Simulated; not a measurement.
# ZnAg3: one candidate structure

Where does ZnAg3 go from the start given, BiF3 (D0_3) type (Fm-3m, No. 225)?

Computed with an electronic-structure code (DFT PBE, scalar-relativistic, plane waves, PAW, unless a step's input says otherwise).

### 1 The system as given

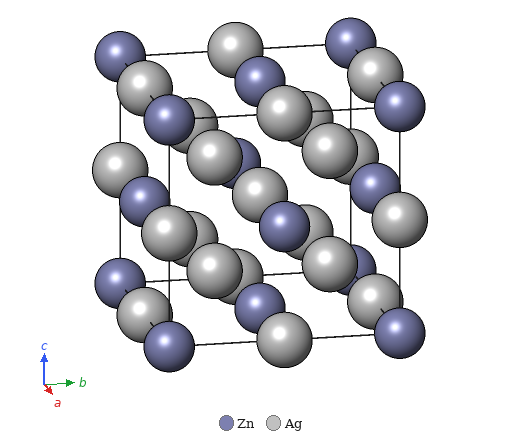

The starting structure, seen slightly off an axis (zinc blue, silver light grey). Atoms on the faces are drawn again on the opposite ones. The cell drawn here is the conventional one.

Coordinates:

```xyz
4
Lattice="0.0000 3.2783 3.2783 3.2783 0.0000 3.2783 3.2783 3.2783 0.0000" Properties=species:S:1:pos:R:3 pbc="T T T"
Zn    0.0000    0.0000    0.0000
Ag    3.2783    3.2783    3.2783
Ag    1.6391    1.6391    1.6391
Ag    4.9174    4.9174    4.9174
```

### 2 Probe: one point at the start

Contents of input.yaml:

```yaml
crystal:
  lattice:
    - [0.0, 3.2782788905, 3.2782788905]
    - [3.2782788905, 0.0, 3.2782788905]
    - [3.2782788905, 3.2782788905, 0.0]
  atoms:
    - { symbol: Zn, position: [0.0, 0.0, 0.0] }
    - { symbol: Ag, position: [0.5, 0.5, 0.5] }
    - { symbol: Ag, position: [0.25, 0.25, 0.25] }
    - { symbol: Ag, position: [0.75, 0.75, 0.75] }
basis:
  ecutwfc: 420
kpoints:
  mp_grid: { grid: [6, 6, 6] }
hamiltonian:
  xc: pbe
scf:
  occupations: { method: gaussian, width: 0.1 }
  lower_state_search: "off"
output:
  forces: true
  stress: true
  eigenvalues: true
```

On the command line:

```console
> dft run input.yaml --threads 1 --pin off --max-ram 2560MiB --backend cpu --events-out ev --progress --plain --runs-dir out
```

Log (excerpt; [...] marks lines left out):

```text
Warning: RAYON_NUM_THREADS=1 ignored (pool sized by the plan → 1); use --threads N
[...]
Pseudopotentials: kind: paw
Pseudopotential: Zn, paw, valence charge 12, recommended cutoff 420 eV (normal), Zn.paw
Pseudopotential: Ag, paw, valence charge 19, recommended cutoff 420 eV (normal), Ag.paw
Functional definition: PBE
[...]
Crystal: 4 atoms, lattice volume = 70.464 Å³
Basis set: ecut = 420 eV, 1411 PW (Γ), exchange–correlation on 64×64×64 points (8 copies of the dense FFT grid, shifted against one another)
Bands: 42, of which v1, the nominal top of the filled ones, is band 35 counted from 1 (34 counted from 0)
Symmetry: 48 space group operations
Space group: Fm-3m (ITA 225), of the structure as read, at distance tolerance 4.1e-5 Å
k-points: 16 of 216
[...]
SCF iter   1: F=—  HF=-26090.693533 eV  |F-HF|=—  |Δ(HF+E_count)|=         —  Δρ=1.41e-3  dr2=1.26e-3  ethr=1.77e-3  ⟨swp⟩=6.1  Hψ=2340  notcnv=0  defer=4
[...]
SCF iter   6: F=-26090.695286 eV  HF=-26090.695286 eV  |F-HF|=8.62e-9  |Δ(HF+E_count)|=   7.13e-8  Δρ=1.02e-5  dr2=3.88e-8  ethr=1.45e-10  ⟨swp⟩=4.8  Hψ=2701  notcnv=0
[...]
SCF converged after 6 iterations
Free energy (F): -26090.695286 eV
[...]
E sigma→0 (E₀):  -26090.693326 eV
Entropy (-TS):   -0.003920 eV (-0.980 meV/atom)
Fermi energy:    14.726829 eV
[...]
--- Forces (eV/Å), atoms counted from 1 ---
  atom   1  Zn    -0.00000000    -0.00000000    -0.00000000
  atom   2  Ag     0.00000000    -0.00000000     0.00000000
  atom   3  Ag     0.00000000    -0.00000000     0.00000000
  atom   4  Ag     0.00000000     0.00000000    -0.00000000
[...]
--- Stress (GPa, compression-positive) ---
       -1.905734      -0.000000      -0.000000
        0.000000      -1.905734       0.000000
        0.000000      -0.000000      -1.905734
  P = ⅓ Tr σ = -1.9057 GPa (-19.057 kbar)
--- Band table (eV; the first three rows and the last of 16) ---
[...]
```

Run time: 2.7 s. Hardware: 1 thread of Arm Neoverse V1, shared host; peak memory 0.34 GiB.

Read-out: pressure -1.9 GPa, largest force 0.00 eV/Å, gap on this mesh none (metal). The gap decides the next run's mesh: 12×12×12 points.

### 3 Full relaxation

input.yaml, as its differences from that of step 2:

```diff
@@ -13,3 +13,3 @@
 kpoints:
-  mp_grid: { grid: [6, 6, 6] }
+  mp_grid: { grid: [12, 12, 12] }
 hamiltonian:
@@ -18,3 +18,2 @@
   occupations: { method: gaussian, width: 0.1 }
-  lower_state_search: "off"
 output:
@@ -23 +22,6 @@
   eigenvalues: true
+relax:
+  adjacent_minimum: "off"
+  f_tol: 0.01
+  max_steps: 80
+  cell: { stress_tol: 0.05 }
```

On the command line:

```console
> dft run input.yaml --threads 1 --pin off --max-ram 2560MiB --backend cpu --events-out ev --progress --plain --runs-dir out
```

Log:

```text
Warning: RAYON_NUM_THREADS=1 ignored (pool sized by the plan → 1); use --threads N
Engine: dft, aarch64-unknown-linux-gnu
[... 4 set-up lines as earlier in the session ...]
  parameter kappa = 0.804
  parameter beta = 0.06672455060314922
  exchange = pbe_x(kappa = kappa, mu = beta*pi^2/3)
  correlation = pbe_c(beta = beta)
Crystal: 4 atoms, lattice volume = 70.464 Å³
Basis set: ecut = 420 eV, 1411 PW (Γ), exchange–correlation on 64×64×64 points (8 copies of the dense FFT grid, shifted against one another)
Bands: 42, of which v1, the nominal top of the filled ones, is band 35 counted from 1 (34 counted from 0)
[... 2 set-up lines as earlier in the session ...]
k-points: 72 of 1728
Non-local potential: Zn, projectors of the file, l = 0: 2, l = 1: 2, l = 2: 3, l = 3: 1
Non-local potential: Ag, projectors of the file, l = 0: 3, l = 1: 2, l = 2: 2, l = 3: 1
PAW form: soft (Blöchl's): semilocal exchange-correlation on the pseudo side does not see the compensation charge
PAW one-centre angular grid: Zn, 590 points (default); XC on 64 Gauss nodes
PAW one-centre angular grid: Ag, 590 points (default); XC on 64 Gauss nodes
Initial density: superposition of atomic densities (neutral atoms: chi_scale 0, normalization atom), corrected by the library's trained network
Initial wavefunctions: pseudopotential atomic-orbital guess
Functional: x = pbe(κ = 0.804, μ = 0.2195149727645171), c = pbe(β = 0.06672455060314922)
SCF iter   1: F=—  HF=-26090.675126 eV  |F-HF|=—  |Δ(HF+E_count)|=         —  Δρ=1.05e-3  dr2=3.14e-4  ethr=1.77e-3  ⟨swp⟩=5.9  Hψ=10412  notcnv=0  defer=18
preconditioner: auto → Kerker (q_TF=auto, 2.719 Å⁻¹)  [metal: Δε(μ)=0.056 eV  Ē_g=10.695 eV  σ=0.100 eV  W_gap=0.29  n_scr=26 (ndim 8)  ℏωp=29.7 eV  f_vac=0.000  D(μ)=1.65/eV (n_scr^D=14)]
SCF iter   2: F=—  HF=-26090.676978 eV  |F-HF|=—  |Δ(HF+E_count)|=   1.85e-3  Δρ=5.90e-4  dr2=8.69e-5  ethr=4.54e-7  ⟨swp⟩=2.7  Hψ=6403  notcnv=0  defer=26
SCF iter   3: F=—  HF=-26090.677087 eV  |F-HF|=—  |Δ(HF+E_count)|=   1.08e-4  Δρ=1.59e-4  dr2=1.63e-5  ethr=1.26e-7  ⟨swp⟩=2.1  Hψ=4221  notcnv=0  defer=26
SCF iter   4: F=—  HF=-26090.677089 eV  |F-HF|=—  |Δ(HF+E_count)|=   2.10e-6  Δρ=4.75e-5  dr2=2.64e-6  ethr=2.36e-8  ⟨swp⟩=2.0  Hψ=4469  notcnv=0  defer=26
SCF iter   5: F=—  HF=-26090.677089 eV  |F-HF|=—  |Δ(HF+E_count)|=   2.46e-7  Δρ=3.53e-5  dr2=5.64e-7  ethr=3.83e-9  ⟨swp⟩=2.0  Hψ=4304  notcnv=0  defer=26
SCF iter   6: F=—  HF=-26090.677088 eV  |F-HF|=—  |Δ(HF+E_count)|=   8.79e-8  Δρ=1.79e-5  dr2=2.53e-7  ethr=8.18e-10  ⟨swp⟩=2.0  Hψ=4374  notcnv=0  defer=26
SCF iter   7: F=-26090.677088 eV  HF=-26090.677088 eV  |F-HF|=7.50e-9  |Δ(HF+E_count)|=   1.17e-7  Δρ=3.91e-6  dr2=1.42e-8  ethr=1.45e-10  ⟨swp⟩=6.0  Hψ=13229  notcnv=0
SCF 1 converged in 7 iterations: F = -26090.677088 eV  dr2 = 1.42e-8
relax step   1: F+E_penalty+E_count = -26090.67708830 eV  Δ(F+E_penalty+E_count) = +0.000e0 eV  max|allowed force component| = 1.084e-18 eV/Å  Δτ_max = 0.0000 Å  P = -2.319 GPa  Ω = 70.464 Å³  (7 SCF iters, dr2 threshold 1.00e-7 eV, accepted)
Crystal: 4 atoms, lattice volume = 67.080 Å³
Basis set: ecut = 420 eV, 1363 PW (Γ), exchange–correlation on 64×64×64 points (8 copies of the dense FFT grid, shifted against one another)
Initial density: handed on by an earlier stage of this run
Initial wavefunctions: those handed on with the density
iter 1 solved again at ethr=3.34e-5 eV; its pass at ethr=3.10e-3 eV (dr2=2.31e-2 eV) is discarded
SCF iter   1: F=—  HF=-26090.690927 eV  |F-HF|=—  |Δ(HF+E_count)|=         —  Δρ=5.23e-3  dr2=2.38e-2  ethr=3.34e-5  ⟨swp⟩=1.3  Hψ=12960  notcnv=0
preconditioner: auto → Kerker (q_TF=auto, 2.741 Å⁻¹)  [metal: Δε(μ)=0.017 eV  Ē_g=10.999 eV  σ=0.100 eV  W_gap=0.10  n_scr=14 (ndim 8)  ℏωp=30.4 eV  f_vac=0.000  D(μ)=1.97/eV (n_scr^D=14)]
SCF iter   2: F=—  HF=-26090.685246 eV  |F-HF|=—  |Δ(HF+E_count)|=   5.68e-3  Δρ=1.99e-3  dr2=3.32e-3  ethr=3.34e-5  ⟨swp⟩=2.8  Hψ=4742  notcnv=0
SCF iter   3: F=—  HF=-26090.684450 eV  |F-HF|=—  |Δ(HF+E_count)|=   7.96e-4  Δρ=9.04e-4  dr2=5.54e-4  ethr=4.81e-6  ⟨swp⟩=1.1  Hψ=3044  notcnv=0
SCF iter   4: F=—  HF=-26090.684367 eV  |F-HF|=—  |Δ(HF+E_count)|=   8.31e-5  Δρ=1.94e-4  dr2=1.77e-5  ethr=8.03e-7  ⟨swp⟩=2.3  Hψ=4534  notcnv=0
SCF iter   5: F=—  HF=-26090.684384 eV  |F-HF|=—  |Δ(HF+E_count)|=   1.68e-5  Δρ=1.40e-4  dr2=9.25e-6  ethr=2.57e-8  ⟨swp⟩=2.0  Hψ=5238  notcnv=0
SCF iter   6: F=—  HF=-26090.684379 eV  |F-HF|=—  |Δ(HF+E_count)|=   4.91e-6  Δρ=3.80e-5  dr2=7.99e-7  ethr=1.34e-8  ⟨swp⟩=2.0  Hψ=4473  notcnv=0
SCF iter   7: F=-26090.684379 eV  HF=-26090.684379 eV  |F-HF|=8.37e-8  |Δ(HF+E_count)|=   5.06e-8  Δρ=1.22e-5  dr2=1.22e-7  ethr=5.80e-10  ⟨swp⟩=5.1  Hψ=11897  notcnv=0
SCF 2 converged in 7 iterations: F = -26090.684379 eV  dr2 = 1.22e-7
relax step   2: F+E_penalty+E_count = -26090.68437866 eV  Δ(F+E_penalty+E_count) = -7.290e-3 eV  max|allowed force component| = 1.315e-17 eV/Å  Δτ_max = 0.0000 Å  P = +2.004 GPa  Ω = 67.080 Å³  energy of the carried Pulay correction = +1.509e-3 eV  (7 SCF iters, dr2 threshold 4.00e-7 eV, accepted)
Crystal: 4 atoms, lattice volume = 68.607 Å³
iter 1 solved again at ethr=6.93e-6 eV; its pass at ethr=3.10e-3 eV (dr2=4.78e-3 eV) is discarded
SCF iter   1: F=—  HF=-26090.693870 eV  |F-HF|=—  |Δ(HF+E_count)|=         —  Δρ=2.41e-3  dr2=5.23e-3  ethr=6.93e-6  ⟨swp⟩=1.9  Hψ=12798  notcnv=0
preconditioner: auto → Kerker (q_TF=auto, 2.731 Å⁻¹)  [metal: Δε(μ)=0.045 eV  Ē_g=10.887 eV  σ=0.100 eV  W_gap=0.24  n_scr=14 (ndim 8)  ℏωp=30.1 eV  f_vac=0.000  D(μ)=1.79/eV (n_scr^D=14)]
SCF iter   2: F=—  HF=-26090.692622 eV  |F-HF|=—  |Δ(HF+E_count)|=   1.25e-3  Δρ=9.36e-4  dr2=7.61e-4  ethr=6.93e-6  ⟨swp⟩=2.6  Hψ=4518  notcnv=0
SCF iter   3: F=—  HF=-26090.692442 eV  |F-HF|=—  |Δ(HF+E_count)|=   1.80e-4  Δρ=4.25e-4  dr2=1.26e-4  ethr=1.10e-6  ⟨swp⟩=1.2  Hψ=3047  notcnv=0
SCF iter   4: F=—  HF=-26090.692424 eV  |F-HF|=—  |Δ(HF+E_count)|=   1.75e-5  Δρ=8.25e-5  dr2=3.56e-6  ethr=1.83e-7  ⟨swp⟩=2.5  Hψ=4874  notcnv=0
SCF iter   5: F=—  HF=-26090.692425 eV  |F-HF|=—  |Δ(HF+E_count)|=   3.93e-7  Δρ=4.31e-5  dr2=1.08e-6  ethr=5.80e-10  ⟨swp⟩=5.8  Hψ=13080  notcnv=0
SCF iter   6: F=-26090.692424 eV  HF=-26090.692424 eV  |F-HF|=1.40e-7  |Δ(HF+E_count)|=   3.73e-7  Δρ=1.79e-5  dr2=1.43e-7  ethr=5.80e-10  ⟨swp⟩=5.0  Hψ=11741  notcnv=0
SCF 3 converged in 6 iterations: F = -26090.692424 eV  dr2 = 1.43e-7
relax step   3: F+E_penalty+E_count = -26090.69242403 eV  Δ(F+E_penalty+E_count) = -8.045e-3 eV  max|allowed force component| = 1.402e-17 eV/Å  Δτ_max = 0.0000 Å  P = -0.120 GPa  Ω = 68.607 Å³  energy of the carried Pulay correction = +8.190e-4 eV  (6 SCF iters, dr2 threshold 4.00e-7 eV, accepted)
Crystal: 4 atoms, lattice volume = 68.519 Å³
iter 1 solved again at ethr=1.25e-8 eV; its pass at ethr=3.10e-3 eV (dr2=8.61e-6 eV) is discarded
SCF iter   1: F=—  HF=-26090.692494 eV  |F-HF|=—  |Δ(HF+E_count)|=         —  Δρ=1.31e-4  dr2=1.52e-5  ethr=1.25e-8  ⟨swp⟩=2.0  Hψ=12272  notcnv=0
preconditioner: auto → Kerker (q_TF=auto, 2.731 Å⁻¹)  [metal: Δε(μ)=0.045 eV  Ē_g=10.878 eV  σ=0.100 eV  W_gap=0.24  n_scr=14 (ndim 8)  ℏωp=30.1 eV  f_vac=0.000  D(μ)=1.83/eV (n_scr^D=14)]
SCF iter   2: F=—  HF=-26090.692499 eV  |F-HF|=—  |Δ(HF+E_count)|=   5.08e-6  Δρ=5.39e-5  dr2=2.05e-6  ethr=1.25e-8  ⟨swp⟩=2.0  Hψ=4175  notcnv=0
SCF iter   3: F=—  HF=-26090.692498 eV  |F-HF|=—  |Δ(HF+E_count)|=   4.23e-7  Δρ=2.49e-5  dr2=3.72e-7  ethr=2.97e-9  ⟨swp⟩=2.0  Hψ=3402  notcnv=0
SCF iter   4: F=—  HF=-26090.692499 eV  |F-HF|=—  |Δ(HF+E_count)|=   7.41e-9  Δρ=1.49e-5  dr2=8.07e-8  ethr=5.39e-10  ⟨swp⟩=2.0  Hψ=4577  notcnv=0
SCF iter   5: F=-26090.692498 eV  HF=-26090.692498 eV  |F-HF|=9.93e-10  |Δ(HF+E_count)|=   5.51e-8  Δρ=3.35e-6  dr2=4.40e-9  ethr=5.22e-11  ⟨swp⟩=4.0  Hψ=9174  notcnv=0
SCF 4 converged in 5 iterations: F = -26090.692498 eV  dr2 = 4.40e-9
relax step   4: F+E_penalty+E_count = -26090.69249845 eV  Δ(F+E_penalty+E_count) = -7.441e-5 eV  max|allowed force component| = 2.544e-17 eV/Å  Δτ_max = 0.0000 Å  P = -0.006 GPa  Ω = 68.519 Å³  energy of the carried Pulay correction = +8.584e-4 eV  (5 SCF iters, dr2 threshold 3.60e-8 eV, accepted)
Initial wavefunctions: pseudopotential atomic-orbital guess (no wavefunctions were taken with the density)
iter 1 solved again at ethr=2.88e-8 eV; its pass at ethr=3.10e-3 eV (dr2=1.99e-5 eV) is discarded
SCF iter   1: F=—  HF=-26090.691609 eV  |F-HF|=—  |Δ(HF+E_count)|=         —  Δρ=7.36e-5  dr2=7.40e-7  ethr=2.88e-8  ⟨swp⟩=3.1  Hψ=18354  notcnv=0
preconditioner: auto → Kerker (q_TF=auto, 2.731 Å⁻¹)  [metal: Δε(μ)=0.045 eV  Ē_g=10.879 eV  σ=0.100 eV  W_gap=0.25  n_scr=14 (ndim 8)  ℏωp=30.1 eV  f_vac=0.000  D(μ)=1.83/eV (n_scr^D=14)]
SCF iter   2: F=—  HF=-26090.691608 eV  |F-HF|=—  |Δ(HF+E_count)|=   6.41e-7  Δρ=5.67e-5  dr2=8.61e-7  ethr=1.07e-9  ⟨swp⟩=2.1  Hψ=4698  notcnv=0
SCF iter   3: F=—  HF=-26090.691608 eV  |F-HF|=—  |Δ(HF+E_count)|=   5.01e-8  Δρ=1.89e-5  dr2=8.35e-8  ethr=1.07e-9  ⟨swp⟩=2.0  Hψ=3457  notcnv=0
SCF iter   4: F=—  HF=-26090.691608 eV  |F-HF|=—  |Δ(HF+E_count)|=   4.38e-8  Δρ=4.70e-6  dr2=1.38e-8  ethr=1.21e-10  ⟨swp⟩=2.0  Hψ=4516  notcnv=0
SCF iter   5: F=—  HF=-26090.691608 eV  |F-HF|=—  |Δ(HF+E_count)|=  4.44e-10  Δρ=1.57e-6  dr2=7.53e-10  ethr=1.99e-11  ⟨swp⟩=2.0  Hψ=4452  notcnv=0
SCF iter   6: F=—  HF=-26090.691608 eV  |F-HF|=—  |Δ(HF+E_count)|=   2.42e-9  Δρ=5.21e-7  dr2=7.65e-11  ethr=1.09e-12  ⟨swp⟩=2.0  Hψ=4541  notcnv=0
SCF iter   7: F=-26090.691608 eV  HF=-26090.691608 eV  |F-HF|=0.00e0  |Δ(HF+E_count)|=  2.55e-11  Δρ=8.93e-8  dr2=4.79e-12  ethr=1.00e-12  ⟨swp⟩=4.1  Hψ=9600  notcnv=0
SCF 5 converged in 7 iterations: F = -26090.691608 eV  dr2 = 4.79e-12
relax step   5: F+E_penalty+E_count = -26090.69160836 eV  Δ(F+E_penalty+E_count) = +8.901e-4 eV  max|allowed force component| = 2.458e-17 eV/Å  Δτ_max = 0.0000 Å  P = +0.001 GPa  Ω = 68.519 Å³  stress off target by 5.54e-4 GPa  SCF on the basis re-selected at this cell (its energy is not comparable with the rows above)  (7 SCF iters)
basis re-selected at this cell: Δ(F+E_penalty+E_count) = +8.901e-4 eV, ΔP = +0.007 GPa vs the last step (what re-selecting the basis moved, of the pressure what is left beyond the Pulay correction that the steps carried, after the strain that the cell walked since its last selection, with what the two solves' SCF thresholds leave and, on support functions, any second-order correction that the steps lacked; it is no measure of the basis error at this ecutwfc). This SCF's stress stands 5.54e-4 GPa from its target on what of the cell is left free (relax.cell.stress_tol is 5.00e-2 GPa) and its largest allowed force component is 2.46e-17 eV/Å (relax.f_tol is 1.00e-2 eV/Å): within both
SCF converged after 7 iterations
Free energy (F): -26090.691608 eV
Harris-Foulkes:  -26090.691608 eV  (|F-HF|=0.00e0)
Internal energy: -26090.682464 eV  (E = F + TS)
E sigma→0 (E₀):  -26090.687036 eV
Entropy (-TS):   -0.009145 eV (-2.286 meV/atom)
Fermi energy:    15.344351 eV
--- Per-component energies (eV) ---
  E_band       = -720.999504
  E_kinetic    = 1711.254529
  E_local      = -8455.859689  (includes V_loc(G=0)·N_el)
  E_nonlocal   = 851.714900
  E_hartree    = 3778.415657
  E_xc         = -691.594849
  E_vxc        = -756.400293  (∫ρ·V_xc dr)
  E_paw        = -13532.106227  (= ΣΔE_a)
  E_vpaw       = -1628.540748  (= ΣTr[D̂ρ^β])
  E_aug_tail   = 0.000535  (compensation charges beyond the density's cutoff)
  E_ewald      = -9752.507318
  E_smearing   = -0.009145  (= −TS)
  E_closure    = -0.000000  (closes the sum)
  Σ components = -26090.691608   (vs F -26090.691608, Δ=0.00e0)
--- Forces (eV/Å), atoms counted from 1 ---
  atom   1  Zn    -0.00000000    -0.00000000     0.00000000
  atom   2  Ag     0.00000000    -0.00000000     0.00000000
  atom   3  Ag     0.00000000    -0.00000000    -0.00000000
  atom   4  Ag     0.00000000     0.00000000     0.00000000
  max |Σ_I F_I| component: 4.63e-18 eV/Å
--- Stress (GPa, compression-positive) ---
        0.000554       0.000000       0.000000
        0.000000       0.000554       0.000000
        0.000000       0.000000       0.000554
  P = ⅓ Tr σ = 0.0006 GPa (0.006 kbar)
--- Band table (eV; the first three rows and the last of 72) ---
  k-point 0: bands = ["-76.8362", "-76.8325", "-76.6938", "-40.3160", "-40.3160", "-40.3160", "-40.3133", "-40.3133", "-40.3133", "-40.1597", "-40.1597", "-40.1597", "7.0310", "8.0304", "8.0304", "8.1569", "8.1569", "8.1569", "9.7614", "9.7614", "9.8635", "9.8635", "9.8635", "10.2143", "10.2143", "10.2143", "11.7045", "11.7045", "11.7242", "11.7242", "11.8049", "11.8049", "11.8049", "18.4769", "20.1051", "20.1051", "20.1051", "20.5412", "20.5412", "20.5412", "21.0391", "22.0206"]
  k-point 1: bands = ["-76.8361", "-76.8325", "-76.6938", "-40.3195", "-40.3174", "-40.3174", "-40.3121", "-40.3121", "-40.3094", "-40.1602", "-40.1595", "-40.1595", "7.1134", "8.0433", "8.0433", "8.1509", "8.1562", "8.1562", "9.7113", "9.7113", "9.8116", "9.9281", "9.9281", "10.2255", "10.2255", "10.2955", "11.6507", "11.6507", "11.6961", "11.6961", "11.7094", "11.8459", "11.8459", "18.1465", "19.2367", "19.7662", "19.7662", "20.6910", "20.8007", "20.8007", "21.5042", "22.0905"]
  k-point 2: bands = ["-76.8359", "-76.8327", "-76.6939", "-40.3225", "-40.3197", "-40.3197", "-40.3105", "-40.3105", "-40.3052", "-40.1614", "-40.1588", "-40.1588", "7.3536", "8.0778", "8.0778", "8.1378", "8.1546", "8.1546", "9.6705", "9.6705", "9.7465", "9.9826", "9.9826", "10.2875", "10.2875", "10.4426", "11.4487", "11.5151", "11.5151", "11.6747", "11.6747", "11.8854", "11.8854", "16.9497", "18.8309", "19.3647", "19.3647", "20.7785", "20.7785", "20.9528", "21.5898", "22.5504"]
  k-point 71: bands = ["-76.8339", "-76.8339", "-76.6948", "-40.3397", "-40.3196", "-40.3196", "-40.3185", "-40.2967", "-40.2967", "-40.1621", "-40.1621", "-40.1529", "8.0812", "8.0812", "8.1069", "8.1671", "8.2325", "8.9350", "9.5404", "9.5404", "9.9584", "10.0069", "10.6471", "10.6471", "10.7562", "10.7562", "10.8276", "11.2041", "11.3860", "11.7803", "11.7803", "12.1834", "12.8490", "13.2891", "13.5800", "13.5800", "20.9134", "21.5387", "21.7869", "21.7869", "26.8704", "26.8704"]
--- Relaxed structure (4 steps of the walk, 4 accepted, 1 SCFs on fresh bases) ---
  F+E_penalty+E_count = -26090.69160836 eV   max|allowed force component| = 2.458e-17 eV/Å   (the final SCF, on the basis selected at the relaxed cell)
  cell:  # Å, volume = 68.5190 Å³
    - [9.872283313735204e-35, 3.2478327092281454, 3.2478327092281454]
    - [3.2478327092281454, 1.5445346474714752e-34, 3.2478327092281454]
    - [3.2478327092281454, 3.2478327092281454, -1.799303249116255e-34]
  atoms:
    - { symbol: Zn, position: [-8.537117206910841e-35, 6.060410475100016e-35, 1.1041971728956038e-34] }
    - { symbol: Ag, position: [0.5, 0.5, 0.5] }
    - { symbol: Ag, position: [0.25, 0.25, 0.25] }
    - { symbol: Ag, position: [0.75, 0.75, 0.75] }
```

Run time: 64 s. Hardware: 1 thread of Arm Neoverse V1, shared host; peak memory 0.45 GiB.

Step by step:

```csv
step,energy from step 1 (eV/cell),largest force component (eV/Å),pressure (GPa),volume (Å³)
1,0.0000,0.0000,-2.32,70.46
2,-0.0073,0.0000,2.00,67.08
3,-0.0153,0.0000,-0.12,68.61
4,-0.0154,0.0000,-0.01,68.52
5,-0.0145,0.0000,0.00,68.52
```

Step 1 is the start. Step 5 repeats the geometry before it on a plane-wave basis chosen anew for that cell, so its energy need not be comparable with the rows above.

Lengths and angles in the start's conventional setting:

|  | before | after | change |
| --- | --- | --- | --- |
| a (Å) | 6.557 | 6.496 | -0.9 % |
| b (Å) | 6.557 | 6.496 | -0.9 % |
| c (Å) | 6.557 | 6.496 | -0.9 % |
| volume (Å³/atom) | 17.62 | 17.13 | -2.8 % |
| shortest distance (Å) | 2.839 | 2.813 | -0.9 % |
| space group (0.01 Å) | Fm-3m | Fm-3m | same |

The run keeps the 48 symmetry operations of the start, so it could not have lowered the symmetry.

(Part 1 of 2 ends here.)
